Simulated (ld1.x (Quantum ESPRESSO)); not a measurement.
**An ultrasoft potential for Zn, from input to tests**

Aim: build the potential from the settings below, then test how well it stands in for the atom: other configurations, scattering, ghost states and the plane-wave cutoff that it needs.

The numbers are computed with ld1.x (Quantum ESPRESSO) 7.5 (PBE, scalar-relativistic, spin-unpolarised reference atom).

**1. The atom and the settings**

Typed settings, in words:

| Property | Result |
| --- | --- |
| element | zinc (Zn, Z = 30) |
| type | ultrasoft |
| frozen core | [Ne] |
| valence charge | 20 |
| reference configuration | 3s2 3p6 3d10 4s2 4p0 |
| partial waves | 3s (bound): rcut 0.95, rcutus 1.00 bohr; 4s (bound): rcut 0.95, rcutus 1.00 bohr; 3p (bound): rcut 1.00, rcutus 1.25 bohr; 4p (bound, empty): rcut 1.00, rcutus 1.25 bohr; 3d (bound): rcut 1.40, rcutus 1.70 bohr; 3d channel at 3.75 Ry: rcut 1.40, rcutus 1.70 bohr |
| local potential | all-electron potential smoothed inside 0.80 bohr (lloc = -2) |
| core correction | not asked for |
| augmentation charge | PSQ, inside the norm-conserving radii |

An earlier all-electron run gives the scale for the radii.

All-electron outer shells of the reference configuration (PBE, scalar-relativistic, ld1.x):

```
shell  level (eV)  outermost node (bohr)  outermost maximum (bohr)
   2s    -1158.33                   0.07                      0.19
   2p    -1004.03                      –                      0.15
   3s     -129.23                   0.28                      0.59
   3p      -83.40                   0.25                      0.59
   3d      -10.14                      –                      0.57
   4s       -5.98                   0.85                      2.09
   4p       -1.12                   0.92                      3.08
```

**2. The generation run**

Zn.in reads:

```
 &input
   title='Zn', zed=30., rel=1, dft='PBE', iswitch=3,
   config='[Ar] 3d10 4s2 4p0',
   nld=3, rlderiv=1.85, eminld=-11.0, emaxld=5.0, deld=0.04
 /
 &inputp
   pseudotype=3, tm=.true., lloc=-2, rcloc=0.80,
   nlcc=.false.,
   which_augfun='PSQ', rmatch_augfun_nc=.true.,
   file_pseudopw='Zn.UPF', file_wfcaegen='ae.wfc', file_wfcncgen='nc.wfc', file_beta='beta', file_chi='chi', file_wfcusgen='us.wfc'
 /
6
3S  1  0   2.00   0.00  0.95  1.00  0.0
4S  2  0   2.00   0.00  0.95  1.00  0.0
3P  2  1   6.00   0.00  1.00  1.25  0.0
4P  3  1   0.00   0.00  1.00  1.25  0.0
3D  3  2  10.00   0.00  1.40  1.70  0.0
3D  3  2   0.00   3.75  1.40  1.70  0.0
 &test
   configts(1)='3s2 3p6 3d10 4s2 4p0'
 /
```

Launch:

```sh
$ ld1.x < Zn.in > Zn.out
```

Output in Zn.out (without the banner and most projector matrices):

```text
     Program LD1 v.7.5
     --------------------------- All-electron run ----------------------------

     Zn
     scalar relativistic calculation

     atomic number is 30.00
     dft =PBE   lsd =0 sic =0 latt =0  beta=0.20 tr2=1.0E-14
     Exchange-correlation= PBE
                           (   1   4   3   4   0   0   0)
     mesh =1201 r(mesh) =  99.36527 a.u. xmin = -7.00 dx = 0.01250
     1 Ry =  13.60569312 eV, c = 137.03599908

     n l     nl                  e(Ry)          e(Ha)          e(eV)
     1 0     1S 1( 2.00)      -700.1289      -350.0645     -9525.7391
     2 0     2S 1( 2.00)       -85.1358       -42.5679     -1158.3320
     2 1     2P 1( 6.00)       -73.7947       -36.8974     -1004.0284
     3 0     3S 1( 2.00)        -9.4984        -4.7492      -129.2320
     3 1     3P 1( 6.00)        -6.1299        -3.0650       -83.4022
     3 2     3D 1(10.00)        -0.7453        -0.3726       -10.1401
     4 0     4S 1( 2.00)        -0.4394        -0.2197        -5.9784
     4 1     4P 1( 0.00)        -0.0820        -0.0410        -1.1157

     final scf error:  2.0E-15 reached in  27 iterations

     Etot =   -3592.040867 Ry,   -1796.020433 Ha,  -48872.205716 eV

     Ekin =    3649.231452 Ry,    1824.615726 Ha,   49650.323265 eV
     Encl =   -8655.752198 Ry,   -4327.876099 Ha, -117767.508157 eV
     Eh   =    1557.506062 Ry,     778.753031 Ha,   21190.949512 eV
     Exc  =    -143.026182 Ry,     -71.513091 Ha,   -1945.970336 eV

     normalization and overlap integrals

     s(1S/1S) =  1.000000  <r> =   0.0503  <r2> =    0.0034  r(max) =   0.0329
     s(2S/2S) =  1.000000  <r> =   0.2262  <r2> =    0.0604  r(max) =   0.1894
     s(2P/2P) =  1.000000  <r> =   0.1983  <r2> =    0.0482  r(max) =   0.1513
     s(3S/3S) =  1.000000  <r> =   0.6810  <r2> =    0.5360  r(max) =   0.5908
     s(3P/3P) =  1.000000  <r> =   0.7133  <r2> =    0.6015  r(max) =   0.5908
     s(3D/3D) =  1.000000  <r> =   0.9115  <r2> =    1.1324  r(max) =   0.5691
     s(4S/4S) =  1.000000  <r> =   2.6547  <r2> =    8.2934  r(max) =   2.0882
     s(4P/4P) =  1.000000  <r> =   4.3426  <r2> =   23.2889  r(max) =   3.0765

     ------------------------ End of All-electron run ------------------------

     --------------------- Generating US pseudopotential ---------------------

      Generating local potential from pseudized AE potential:
      Matching radius rcloc =   0.8000
      Enforcing V''(0)=0 (lloc=-2)

      Local pseudo, rcloc= 0.798 Estimated cut-off energy=    49.45 Ry
      Wfc-us  3S rcutus= 0.999  Estimated cut-off energy=    52.62 Ry
      Wfc-us  4S rcutus= 0.999  Estimated cut-off energy=   102.18 Ry
      Wfc-us  3P rcutus= 1.251  Estimated cut-off energy=    54.32 Ry
      Wfc-us  4P rcutus= 1.251  Estimated cut-off energy=   102.32 Ry
      Wfc-us  3D rcutus= 1.688  Estimated cut-off energy=    41.39 Ry
      Wfc-us  3D rcutus= 1.688  Estimated cut-off energy=    37.75 Ry

     Q pseudized with Bessel functions
     Expected ecutrho=     412.2486 due to l1=  0   l2=  2

     ------------------- End of pseudopotential generation -------------------

     [... the all-electron block is printed once more ...]


     Computing logarithmic derivative in   1.85442
     Computing logarithmic derivative in   1.85442
     Computing the partial wave expansion
     R is outside the sphere for l=    0 j= 0.00
     R is outside the sphere for l=    0 j= 0.00
     R is outside the sphere for l=    1 j= 0.00
     R is outside the sphere for l=    1 j= 0.00
     R is outside the sphere for l=    2 j= 0.00
     R is outside the sphere for l=    2 j= 0.00

     ---------------------- Testing the pseudopotential ----------------------

     Zn
     scalar relativistic calculation

     atomic number is 30.00   valence charge is 20.00
     dft =PBE   lsd =0 sic =0 latt =0  beta=0.20 tr2=1.0E-14
     mesh =1201 r(mesh) =  99.36527 xmin = -7.00 dx = 0.01250

     n l     nl             e AE (Ry)        e PS (Ry)    De AE-PS (Ry)
     1 0     3S   1( 2.00)       -9.49837       -9.49830       -0.00008
     2 1     3P   1( 6.00)       -6.12995       -6.12988       -0.00007
     3 2     3D   1(10.00)       -0.74529       -0.74523       -0.00005
     2 0     4S   1( 2.00)       -0.43941       -0.43938       -0.00003
     3 1     4P   1( 0.00)       -0.08200       -0.08199       -0.00001

     eps = 1.9E-15  iter =  6

     Etot =   -3592.040867 Ry,   -1796.020433 Ha,  -48872.205716 eV
     Etotps =  -452.288981 Ry,    -226.144490 Ha,   -6153.705076 eV

     Ekin =      75.058582 Ry,      37.529291 Ha,    1021.224040 eV
     Encl =   -1013.036238 Ry,    -506.518119 Ha,  -13783.060174 eV
     Ehrt =     400.759033 Ry,     200.379516 Ha,    5452.604416 eV
     Ecxc =     -41.091094 Ry,     -20.545547 Ha,    -559.072819 eV
     Epseu=     126.020736 Ry,      63.010368 Ha,    1714.599462 eV

     ---------------------- End of pseudopotential test ----------------------
```

Wall time 1.5 s (1 thread of Neoverse-V2, shared host). (Generation and the later configuration tests together.)

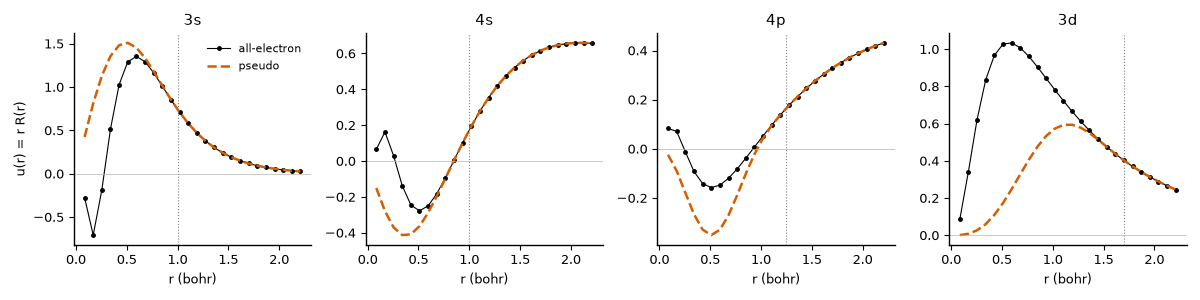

Bound waves of the atom and their pseudo partners (3s, 4s, 4p, 3d), with the matching radii dotted. The curves join 26 sampled radii, too few to resolve the innermost nodes.

**3. Transferability test**

Zn.test.in reads:

```
 &input
   title='Zn', zed=30., rel=1, dft='PBE', iswitch=2,
   config='[Ar] 3d10 4s2 4p0'
 /
 &test
   file_pseudo='Zn.UPF', nconf=8,
   configts(1)='3s2 3p6 3d10 4s2 4p0',
   configts(2)='3s2 3p6 3d10 4s1 4p0',
   configts(3)='3s2 3p6 3d10 4s0 4p0',
   configts(4)='3s2 3p6 3d9 4s0 4p0',
   configts(5)='3s2 3p6 3d10 4s1 4p1',
   configts(6)='3s1 3p6 3d10 4s2 4p0',
   configts(7)='3s2 3p6 3d10 4s0 4p1',
   configts(8)='3s2 3p5 3d10 4s2 4p0'
 /
```

Launch:

```sh
$ ld1.x < Zn.test.in > Zn.test.out
```

Zn.test.out, the pseudopotential blocks:

```text
     ---------------------- Testing the pseudopotential ----------------------

     Zn
     scalar relativistic calculation

     atomic number is 30.00   valence charge is 20.00
     dft =PBE   lsd =0 sic =0 latt =0  beta=0.20 tr2=1.0E-14
     mesh =1201 r(mesh) =  99.36527 xmin = -7.00 dx = 0.01250

     n l     nl             e AE (Ry)        e PS (Ry)    De AE-PS (Ry)
     1 0     3S   1( 2.00)       -9.49837       -9.49830       -0.00008
     2 1     3P   1( 6.00)       -6.12995       -6.12988       -0.00007
     3 2     3D   1(10.00)       -0.74529       -0.74523       -0.00005
     2 0     4S   1( 2.00)       -0.43941       -0.43938       -0.00003
     3 1     4P   1( 0.00)       -0.08200       -0.08199       -0.00001

     eps = 1.9E-15  iter =  6

     Etot =   -3592.040867 Ry,   -1796.020433 Ha,  -48872.205716 eV
     Etotps =  -452.288981 Ry,    -226.144490 Ha,   -6153.705076 eV

     Ekin =      75.058582 Ry,      37.529291 Ha,    1021.224040 eV
     Encl =   -1013.036238 Ry,    -506.518119 Ha,  -13783.060174 eV
     Ehrt =     400.759033 Ry,     200.379516 Ha,    5452.604416 eV
     Ecxc =     -41.091094 Ry,     -20.545547 Ha,    -559.072819 eV
     Epseu=     126.020736 Ry,      63.010368 Ha,    1714.599462 eV

     ---------------------- End of pseudopotential test ----------------------

     ---------------------- Testing the pseudopotential ----------------------

     Zn
     scalar relativistic calculation

     atomic number is 30.00   valence charge is 20.00
     dft =PBE   lsd =0 sic =0 latt =0  beta=0.20 tr2=1.0E-14
     mesh =1201 r(mesh) =  99.36527 xmin = -7.00 dx = 0.01250

     n l     nl             e AE (Ry)        e PS (Ry)    De AE-PS (Ry)
     1 0     3S   1( 2.00)      -10.20896      -10.20897        0.00002
     2 1     3P   1( 6.00)       -6.84159       -6.84161        0.00002
     3 2     3D   1(10.00)       -1.45234       -1.45332        0.00098
     2 0     4S   1( 1.00)       -1.02881       -1.02858       -0.00023
     3 1     4P   1( 0.00)       -0.57164       -0.57206        0.00042

     eps = 2.1E-15  iter =  9

     Etot =   -3591.314101 Ry,   -1795.657050 Ha,  -48862.317563 eV
     Etotps =  -451.562254 Ry,    -225.781127 Ha,   -6143.817451 eV
     dEtot_ae =       0.726766 Ry
     dEtot_ps =       0.726727 Ry,   Delta E=       0.000039 Ry

     Ekin =      73.798562 Ry,      36.899281 Ha,    1004.080591 eV
     Encl =    -998.983172 Ry,    -499.491586 Ha,  -13591.858476 eV
     Ehrt =     386.983796 Ry,     193.491898 Ha,    5265.182778 eV
     Ecxc =     -40.687132 Ry,     -20.343566 Ha,    -553.576636 eV
     Epseu=     127.325692 Ry,      63.662846 Ha,    1732.354293 eV

     ---------------------- End of pseudopotential test ----------------------

     ---------------------- Testing the pseudopotential ----------------------

     Zn
     scalar relativistic calculation

     atomic number is 30.00   valence charge is 20.00
     dft =PBE   lsd =0 sic =0 latt =0  beta=0.20 tr2=1.0E-14
     mesh =1201 r(mesh) =  99.36527 xmin = -7.00 dx = 0.01250

     n l     nl             e AE (Ry)        e PS (Ry)    De AE-PS (Ry)
     1 0     3S   1( 2.00)      -11.03312      -11.03321        0.00009
     2 1     3P   1( 6.00)       -7.66650       -7.66659        0.00009
     3 2     3D   1(10.00)       -2.26787       -2.27032        0.00244
     2 0     4S   1( 0.00)       -1.69262       -1.69213       -0.00048
     3 1     4P   1( 0.00)       -1.15083       -1.15417        0.00334

     eps = 1.8E-16  iter = 11

     Etot =   -3589.958585 Ry,   -1794.979293 Ha,  -48843.874834 eV
     Etotps =  -450.206962 Ry,    -225.103481 Ha,   -6125.377773 eV
     dEtot_ae =       2.082281 Ry
     dEtot_ps =       2.082018 Ry,   Delta E=       0.000263 Ry

     Ekin =      71.669407 Ry,      35.834704 Ha,     975.111961 eV
     Encl =    -982.701272 Ry,    -491.350636 Ha,  -13370.331943 eV
     Ehrt =     371.764414 Ry,     185.882207 Ha,    5058.112529 eV
     Ecxc =     -40.259969 Ry,     -20.129984 Ha,    -547.764779 eV
     Epseu=     129.320458 Ry,      64.660229 Ha,    1759.494460 eV

     ---------------------- End of pseudopotential test ----------------------

     ---------------------- Testing the pseudopotential ----------------------

     Zn
     scalar relativistic calculation

     atomic number is 30.00   valence charge is 20.00
     dft =PBE   lsd =0 sic =0 latt =0  beta=0.20 tr2=1.0E-14
     mesh =1201 r(mesh) =  99.36527 xmin = -7.00 dx = 0.01250

     n l     nl             e AE (Ry)        e PS (Ry)    De AE-PS (Ry)
     1 0     3S   1( 2.00)      -12.57409      -12.56504       -0.00905  !
     2 1     3P   1( 6.00)       -9.19206       -9.18366       -0.00840  !
     3 2     3D   1( 9.00)       -3.72772       -3.71722       -0.01050  !
     2 0     4S   1( 0.00)       -2.61361       -2.61403        0.00042
     3 1     4P   1( 0.00)       -1.95828       -2.01428        0.05600  !

     eps = 4.5E-15  iter = 13

     Etot =   -3586.979404 Ry,   -1793.489702 Ha,  -48803.341013 eV
     Etotps =  -447.230474 Ry,    -223.615237 Ha,   -6084.880585 eV
     dEtot_ae =       5.061462 Ry
     dEtot_ps =       5.058507 Ry,   Delta E=       0.002956 Ry

     Ekin =      71.155869 Ry,      35.577935 Ha,     968.124923 eV
     Encl =    -950.946774 Ry,    -475.473387 Ha,  -12938.289988 eV
     Ehrt =     345.433454 Ry,     172.716727 Ha,    4699.861571 eV
     Ecxc =     -38.863700 Ry,     -19.431850 Ha,    -528.767574 eV
     Epseu=     125.990677 Ry,      62.995338 Ha,    1714.190483 eV

     ---------------------- End of pseudopotential test ----------------------

     ---------------------- Testing the pseudopotential ----------------------

     Zn
     scalar relativistic calculation

     atomic number is 30.00   valence charge is 20.00
     dft =PBE   lsd =0 sic =0 latt =0  beta=0.20 tr2=1.0E-14
     mesh =1201 r(mesh) =  99.36527 xmin = -7.00 dx = 0.01250

     n l     nl             e AE (Ry)        e PS (Ry)    De AE-PS (Ry)
     1 0     3S   1( 2.00)       -9.66343       -9.66313       -0.00030
     2 1     3P   1( 6.00)       -6.29548       -6.29509       -0.00040
     3 2     3D   1(10.00)       -0.90727       -0.90760        0.00033
     2 0     4S   1( 1.00)       -0.54398       -0.54385       -0.00013
     3 1     4P   1( 1.00)       -0.15440       -0.15416       -0.00023

     eps = 6.3E-15  iter = 12

     Etot =   -3591.667036 Ry,   -1795.833518 Ha,  -48867.119490 eV
     Etotps =  -451.915080 Ry,    -225.957540 Ha,   -6148.617901 eV
     dEtot_ae =       0.373831 Ry
     dEtot_ps =       0.373900 Ry,   Delta E=      -0.000070 Ry

     Ekin =      75.597606 Ry,      37.798803 Ha,    1028.557830 eV
     Encl =   -1009.827719 Ry,    -504.913859 Ha,  -13739.406046 eV
     Ehrt =     397.579351 Ry,     198.789676 Ha,    5409.342645 eV
     Ecxc =     -40.971217 Ry,     -20.485609 Ha,    -557.441805 eV
     Epseu=     125.706898 Ry,      62.853449 Ha,    1710.329476 eV

     ---------------------- End of pseudopotential test ----------------------

     ---------------------- Testing the pseudopotential ----------------------

     Zn
     scalar relativistic calculation

     atomic number is 30.00   valence charge is 20.00
     dft =PBE   lsd =0 sic =0 latt =0  beta=0.20 tr2=1.0E-14
     mesh =1201 r(mesh) =  99.36527 xmin = -7.00 dx = 0.01250

     n l     nl             e AE (Ry)        e PS (Ry)    De AE-PS (Ry)
     1 0     3S   1( 1.00)      -10.84800      -10.84706       -0.00094
     2 1     3P   1( 6.00)       -7.46566       -7.46268       -0.00298
     3 2     3D   1(10.00)       -2.00586       -2.00069       -0.00517  !
     2 0     4S   1( 2.00)       -1.17466       -1.17445       -0.00022
     3 1     4P   1( 0.00)       -0.66209       -0.67295        0.01085  !

     eps = 9.7E-15  iter = 11

     Etot =   -3581.894532 Ry,   -1790.947266 Ha,  -48734.157799 eV
     Etotps =  -442.140783 Ry,    -221.070392 Ha,   -6015.631817 eV
     dEtot_ae =      10.146335 Ry
     dEtot_ps =      10.148197 Ry,   Delta E=      -0.001863 Ry

     Ekin =      70.756960 Ry,      35.378480 Ha,     962.697482 eV
     Encl =    -984.418899 Ry,    -492.209450 Ha,  -13393.701447 eV
     Ehrt =     376.313771 Ry,     188.156886 Ha,    5120.009691 eV
     Ecxc =     -39.728785 Ry,     -19.864393 Ha,    -540.537660 eV
     Epseu=     134.936170 Ry,      67.468085 Ha,    1835.900115 eV

     ---------------------- End of pseudopotential test ----------------------

     ---------------------- Testing the pseudopotential ----------------------

     Zn
     scalar relativistic calculation

     atomic number is 30.00   valence charge is 20.00
     dft =PBE   lsd =0 sic =0 latt =0  beta=0.20 tr2=1.0E-14
     mesh =1201 r(mesh) =  99.36527 xmin = -7.00 dx = 0.01250

     n l     nl             e AE (Ry)        e PS (Ry)    De AE-PS (Ry)
     1 0     3S   1( 2.00)      -10.34465      -10.34037       -0.00428
     2 1     3P   1( 6.00)       -6.97744       -6.97305       -0.00439
     3 2     3D   1(10.00)       -1.58374       -1.58153       -0.00220
     2 0     4S   1( 0.00)       -1.11084       -1.10924       -0.00160
     3 1     4P   1( 1.00)       -0.63824       -0.63711       -0.00112

     eps = 2.7E-15  iter =  9

     Etot =   -3590.849298 Ry,   -1795.424649 Ha,  -48855.993599 eV
     Etotps =  -451.097995 Ry,    -225.548998 Ha,   -6137.500893 eV
     dEtot_ae =       1.191569 Ry
     dEtot_ps =       1.190986 Ry,   Delta E=       0.000583 Ry

     Ekin =      75.432460 Ry,      37.716230 Ha,    1026.310901 eV
     Encl =    -996.433207 Ry,    -498.216603 Ha,  -13557.164431 eV
     Ehrt =     384.544660 Ry,     192.272330 Ha,    5231.996631 eV
     Ecxc =     -40.598022 Ry,     -20.299011 Ha,    -552.364234 eV
     Epseu=     125.956114 Ry,      62.978057 Ha,    1713.720240 eV

     ---------------------- End of pseudopotential test ----------------------

     ---------------------- Testing the pseudopotential ----------------------

     Zn
     scalar relativistic calculation

     atomic number is 30.00   valence charge is 20.00
     dft =PBE   lsd =0 sic =0 latt =0  beta=0.20 tr2=1.0E-14
     mesh =1201 r(mesh) =  99.36527 xmin = -7.00 dx = 0.01250

     n l     nl             e AE (Ry)        e PS (Ry)    De AE-PS (Ry)
     1 0     3S   1( 2.00)      -10.83255      -10.83019       -0.00236
     2 1     3P   1( 5.00)       -7.45107       -7.44671       -0.00436
     3 2     3D   1(10.00)       -1.99155       -1.98774       -0.00381
     2 0     4S   1( 2.00)       -1.17481       -1.17453       -0.00029
     3 1     4P   1( 0.00)       -0.66241       -0.67269        0.01028  !

     eps = 1.9E-15  iter = 10

     Etot =   -3585.276624 Ry,   -1792.638312 Ha,  -48780.173503 eV
     Etotps =  -445.524718 Ry,    -222.762359 Ha,   -6061.672593 eV
     dEtot_ae =       6.764243 Ry
     dEtot_ps =       6.764263 Ry,   Delta E=      -0.000020 Ry

     Ekin =      72.703027 Ry,      36.351513 Ha,     989.175070 eV
     Encl =    -984.937135 Ry,    -492.468568 Ha,  -13400.752411 eV
     Ehrt =     376.565833 Ry,     188.282916 Ha,    5123.439163 eV
     Ecxc =     -39.762336 Ry,     -19.881168 Ha,    -540.994146 eV
     Epseu=     129.905894 Ry,      64.952947 Ha,    1767.459732 eV

     ---------------------- End of pseudopotential test ----------------------
```

Excitation and ionisation energies from 3s2 3p6 3d10 4s2 4p0, with the error of the potential.

```tsv
valence configuration	charge	ΔE all-electron (eV)	error AE − PS (meV)
3s2 3p6 3d10 4s1 4p0	+1	9.888	+0.5
3s2 3p6 3d10 4s0 4p0	+2	28.331	+3.6
3s2 3p6 3d9 4s0 4p0	+3	68.865	+40
3s2 3p6 3d10 4s1 4p1	0	5.086	-1.0
3s1 3p6 3d10 4s2 4p0	+1	138.048	-25
3s2 3p6 3d10 4s0 4p1	+1	16.212	+7.9
3s2 3p5 3d10 4s2 4p0	+1	92.032	-0.3
```

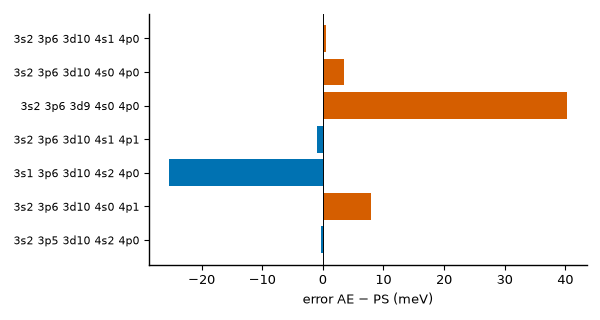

Error of the potential in each test configuration.

**4. Logarithmic derivatives**

Taken from the files of the generation run. The phase is arctan(r·u′/u) with u = r·R, unwrapped, with energies in Ry. A pole is an energy at which the radial function vanishes at the test radius. The pseudo phase is shifted by a multiple of π to meet the all-electron one at the reference energy. Levels narrower than the energy grid can be missing from the poles. Left out: s, p, where the overlap operator is not positive , so their phases aren't trusted. The last column is the largest difference on the grid between −1 and +1 Ry.

```tsv
channel	radius (bohr)	reference (Ry)	poles AE	poles PS	window around the reference with phases within 0.05 rad (Ry)	largest difference near zero (rad)
d	1.85	-0.75	-0.41	-0.41	the whole range	0.001
```

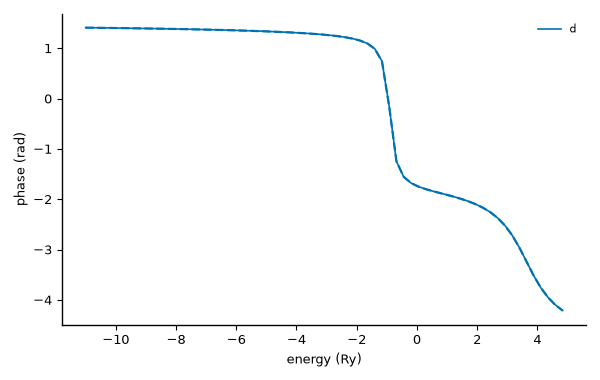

Phases by channel: all-electron solid, pseudo dashed.

**5. Cutoff and ghost test in a Bessel basis**

This step uses the generator's waves and projectors in a separate script. Basis: spherical Bessel functions vanishing at 20 bohr, q² up to the cutoff; potential fixed at the reference.

No cutoffs are read. The overlap operator is not positive in s, p (lowest eigenvalue -2.320), so the test is not defined there. The ghost test is not conclusive.

**6. Results**

```
                                                quantity                             value
                                                 cutoffs                    not determined
                                            bound ghosts                    not determined
                            largest test error (AE − PS)  +40 meV, for 3s2 3p6 3d9 4s0 4p0
largest phase difference near zero energy, channels read                         0.001 rad
         lowest eigenvalue of the overlap (Bessel basis)                        -2.320 (p)
               density cutoff estimated by the generator                            412 Ry
```

In words: The overlap operator is not positive definite in s, p, so a plane-wave run would break down once the basis is large enough. The worst unpolarised test, 3s2 3p6 3d9 4s0 4p0, is off by 40 meV on 68.9 eV; by total energies transferability rates as fair. That test lies far up in energy; among those under 40 eV, nearer to bonding, the largest error is 7.9 meV. No cutoffs are read. Ghosts could not be judged. Near zero energy the phases of the channels with partial waves that could be evaluated agree within 0.001 rad. All of this concerns the isolated atom, not yet a solid.
